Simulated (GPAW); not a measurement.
# Band structure of GaSb

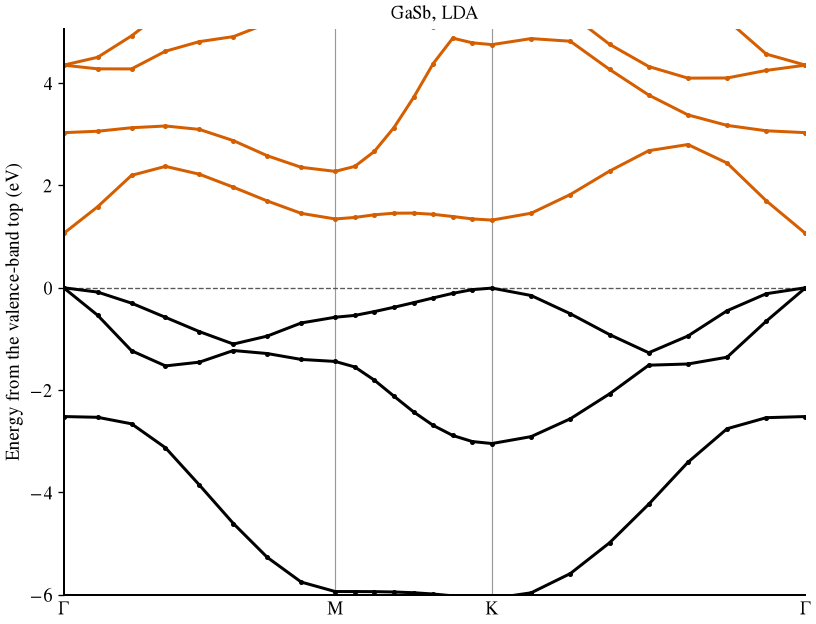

A single layer of GaSb with a hexagonal cell, 0.7 Å from its lowest to its highest nuclei, with a = 4.265 Å in the plane. The plot shows bands taken from an LDA calculation by GPAW (a plane-wave cutoff of 450 eV). Dots are the computed points. Zero is the top of the valence band.

Both band edges lie at Γ on this path. The gap is 1.06 eV and direct on this path, to within 0.01 eV. Another maximum, at K, lies only 6 meV lower. Gaps from LDA tend to fall short of measured ones, often by a third or more. Spin–orbit coupling is left out.

| point | highest filled (eV) | lowest empty (eV) | difference (eV) |
| --- | --- | --- | --- |
| Γ | 0.00 | 1.06 | 1.06 |
| M | −0.58 | 1.34 | 1.92 |
| K | −0.01 | 1.32 | 1.33 |

Wall times in the study that this comes from, which may hold more runs than are used here (GPAW, LDA, GaSb, 2 atoms, cutoff 450 eV), all on 8 MPI ranks of Intel Xeon Platinum 8488C (Sapphire Rapids), shared host:

| run | k-mesh | wall time |
| --- | --- | --- |
| SCF | 9×9×1 | 5 s |
| bands | – | 6.8 s |

Each time is that of one step. Some steps read the files of earlier runs, which need not all be listed here.
